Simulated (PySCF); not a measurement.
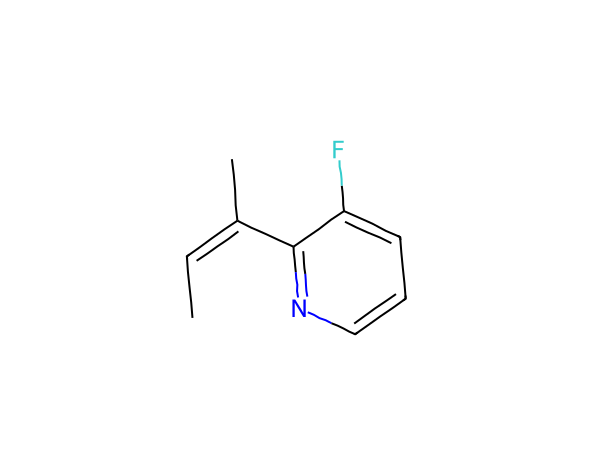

2D structure.

> Give its SMILES.

C/C=C(/C)c1ncccc1F

> What is the molecular formula?

C9H10FN.

> An optimisation with PBE0-D3(BJ)/def2-SVP gave a structure of which point group?

C1. Other conformers may differ.

The parts below concern this one geometry. Atoms keep their numbers from picture to picture. The geometry was computed by an optimisation with PBE0-D3(BJ)/def2-SVP. No frequency run is at hand to confirm it as a minimum.

## Shape

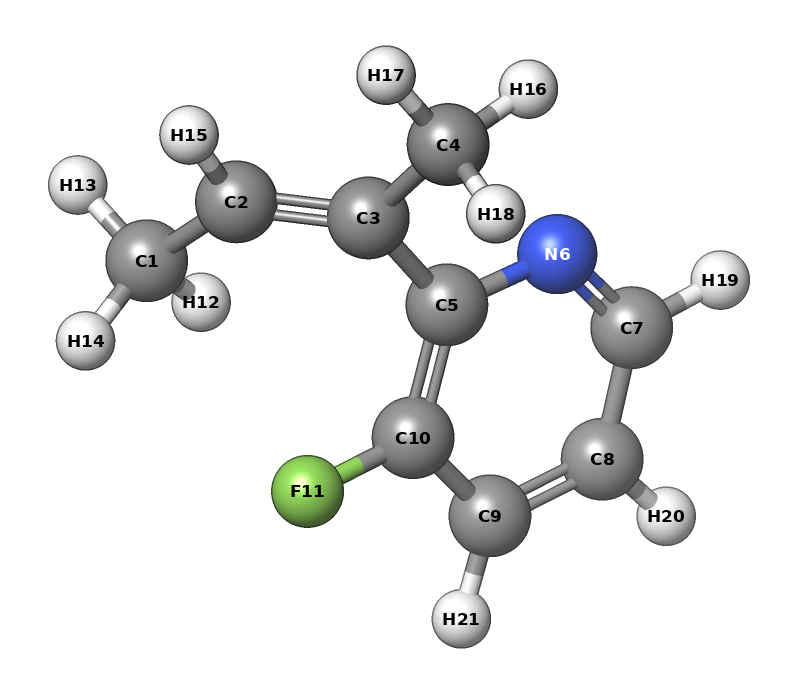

The atoms are numbered. No frequency run is at hand to confirm it as a minimum.

> How are the neighbours of atom 9 arranged?

C9 has 3 neighbours (C8 at 1.39, C10 at 1.39, H21 at 1.09 Å); the arrangement is trigonal planar.

> How are the neighbours of atom 6 arranged?

N6 has 2 neighbours (C5 at 1.34, C7 at 1.33 Å); the arrangement is bent.

> Describe the coordination of atom 10.

C10 has 3 neighbours (C5 at 1.40, C9 at 1.39, F11 at 1.33 Å); the arrangement is trigonal planar.

> How are the neighbours of atom 2 arranged?

C2 has 3 neighbours (C1 at 1.49, C3 at 1.34, H15 at 1.10 Å); the arrangement is trigonal planar.

> What is the dihedral angle C1–C2–C3–C4?

175° in size, that is anti.

## Electronic properties

No frequency run is at hand to confirm it as a minimum. Properties computed with PBE0/pcSseg-1 in tetrahydrofuran (IEF-PCM) (PySCF 2.14.0).

> What is the HOMO–LUMO gap?

5.59 eV.

> Give the HOMO energy (Kohn–Sham orbital) at this level.

−6.77 eV.

> Estimate the dipole moment.

2.12 D.

## Charges

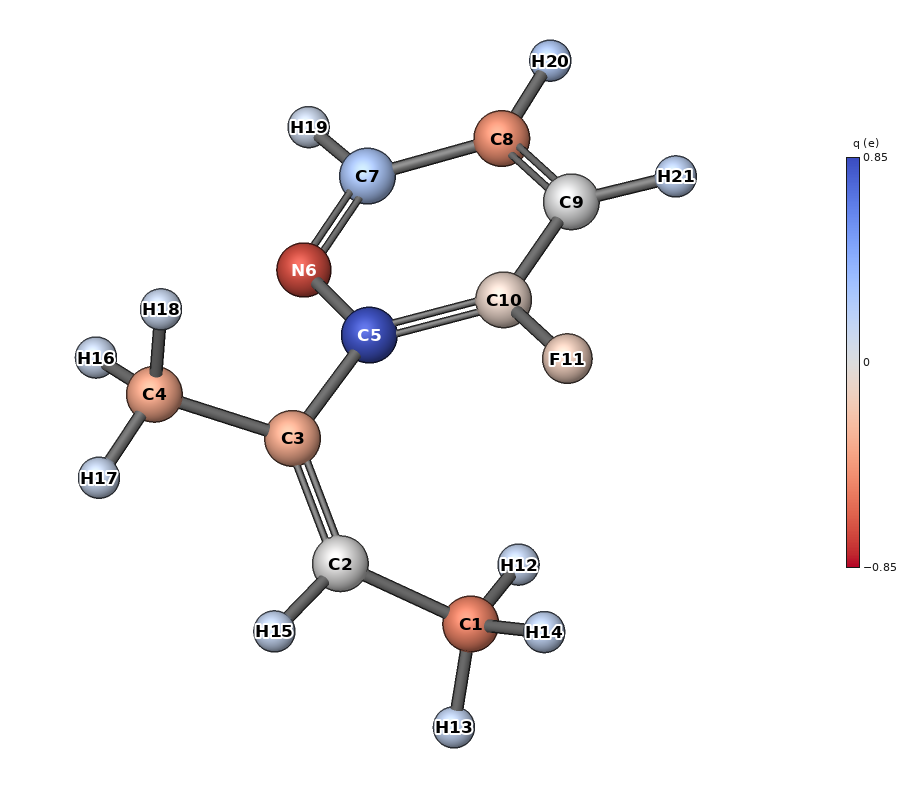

Atoms are coloured by their ESP-fitted charges. No frequency run is at hand to confirm it as a minimum. Method: PBE0/pcSseg-1 in dichloromethane (IEF-PCM) (PySCF 2.14.0).

Give the ESP-fitted charges atom by atom.

```tsv
atom	value (e)
C1	−0.51
C2	0.00
C3	−0.33
C4	−0.35
C5	0.82
N6	−0.69
C7	0.26
C8	−0.45
C9	0.00
C10	−0.09
F11	−0.14
H12	0.14
H13	0.16
H14	0.16
H15	0.14
H16	0.12
H17	0.13
H18	0.12
H19	0.10
H20	0.23
H21	0.17
```

## NMR shielding

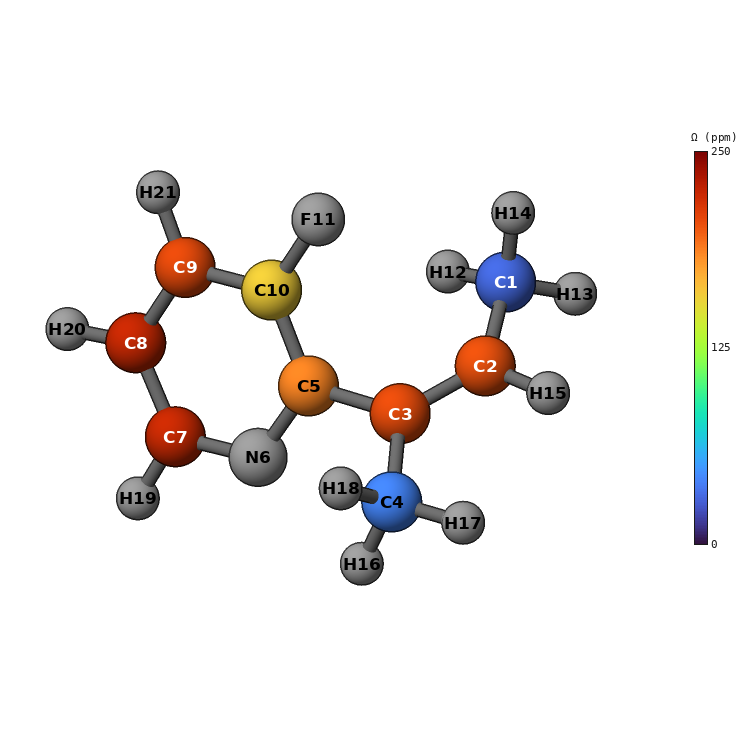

The C atoms are coloured by the span of their shielding tensor. No frequency run is at hand to confirm it as a minimum. Properties computed with GIAO PBE0/pcSseg-1 NMR shielding, non-relativistic, IEF-PCM tetrahydrofuran (PySCF 2.14.0). Principal shieldings σ11 ≤ σ22 ≤ σ33, span Ω = σ33 − σ11, skew κ = 3(σiso − σ22)/Ω.

Give the shielding tensors of the C atoms.

| atom | σ11 | σ22 | σ33 | σiso | Ω | κ |
| --- | --- | --- | --- | --- | --- | --- |
| C1 | 151.2 | 165.6 | 183.3 | 166.7 | 32.1 | 0.10 |
| C2 | −57.4 | 54.8 | 145.0 | 47.5 | 202.4 | −0.11 |
| C3 | −64.2 | 59.0 | 140.3 | 45.0 | 204.5 | −0.20 |
| C4 | 142.0 | 151.2 | 184.0 | 159.1 | 42.0 | 0.56 |
| C5 | −46.5 | 4.3 | 138.3 | 32.0 | 184.8 | 0.45 |
| C7 | −74.3 | 29.2 | 147.0 | 34.0 | 221.3 | 0.06 |
| C8 | −51.9 | 46.4 | 170.3 | 55.0 | 222.2 | 0.12 |
| C9 | −36.5 | 30.5 | 169.1 | 54.4 | 205.6 | 0.35 |
| C10 | −66.9 | 39.0 | 91.1 | 21.1 | 158.0 | −0.34 |

Shieldings and span in ppm.

Wall time of the runs with 21 atoms in the input: PBE0/pcSseg-1 NMR shielding (2 runs), 36 to 38 s each; PBE0-D3(BJ)/def2-SVP geometry optimisation, 1.7 min. They ran on one thread (processor not recorded). This isn't a like-for-like benchmark.
